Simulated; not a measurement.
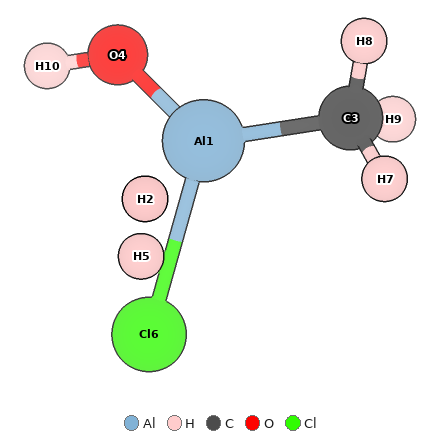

The system is the reacting system CH₆AlClO (fragments CH₅AlO + ClH where the first distance is long, CH₄AlClO + H₂ where the second is long); the picture shows the reference structure. 
- Coordinates scanned: (1) distance Al1–Cl6 (bond that forms); (2) distance H5–Cl6 (bond that breaks).
- Relaxed at each point: all other coordinates.
- The grid has 8 × 8 points.
- Points are written as (first, second).
- Energies are in kJ/mol, from the lowest grid point.
- Energies and slopes of some neighbouring points disagree (a jump in structure or state, or too coarse a mesh). The reference is spin-restricted, so regions where a bond is pulled apart into radicals lie too high.
- Method: RKS B3LYP-D4/def2-SVP.

Its coordinates:

```yaml
atoms:
  - { symbol: Al, position_ang: [-0.3239, -0.0381, 0.2507] }
  - { symbol: H, position_ang: [1.0914, 0.7504, 1.4300] }
  - { symbol: C, position_ang: [0.2361, 0.2373, -1.5716] }
  - { symbol: O, position_ang: [-1.8497, 0.3015, 0.8943] }
  - { symbol: H, position_ang: [1.1472, -0.2173, 1.5712] }
  - { symbol: Cl, position_ang: [0.8970, -1.9575, 1.5118] }
  - { symbol: H, position_ang: [1.3287, 0.1486, -1.6736] }
  - { symbol: H, position_ang: [-0.0703, 1.2363, -1.9225] }
  - { symbol: H, position_ang: [-0.2309, -0.5117, -2.2321] }
  - { symbol: H, position_ang: [-2.2256, 0.0504, 1.7419] }
```

Range: distance Al1–Cl6 (bond that forms) from 2.007 to 3.207 Å; distance H5–Cl6 (bond that breaks) from 1.197 to 2.397 Å.

Question: Predict the map.

Answer: The lowest grid point is at (2.112 Å, 2.397 Å). It lies in a valley that leaves the map towards separated partners. Some other grid points that lie below all their computed neighbours, which need not make them true minima: (2.795 Å, 1.302 Å) (126 kJ/mol higher). The highest grid point, (2.007 Å, 1.197 Å), lies 256 kJ/mol above the lowest.

```csv
"second ↓, first →",2.007,2.112,2.258,2.423,2.603,2.795,2.997,3.207
2.397,13,0,9,39,82,130,177,222
2.187,25,11,19,47,88,134,179,219
1.985,48,32,37,62,99,140,179,212
1.793,83,64,65,84,114,145,174,197
1.613,133,109,101,110,127,146,162,175
1.448,193,160,139,133,134,139,143,147
1.302,249,203,165,141,130,126,127,129
1.197,256,207,168,158,147,143,143,146
```

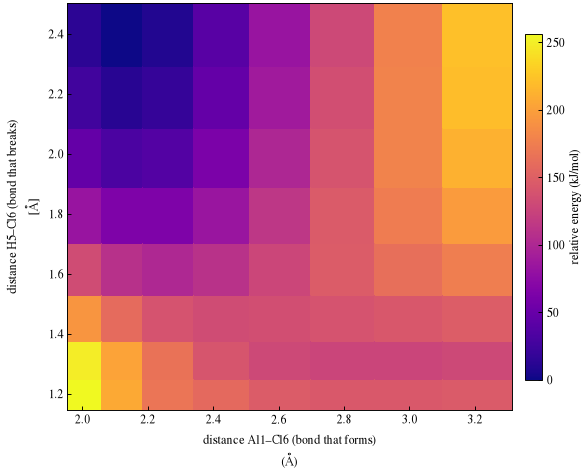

The picture shows one coloured cell a grid point.

Each point was launched as `dft run input.yaml --threads 1 --pin off --max-ram 2560MiB --backend cpu --events-out ev --progress --plain --runs-dir out`. The whole map (64 points run) took 19 min on 1 thread of Arm Neoverse V2, on a shared host.
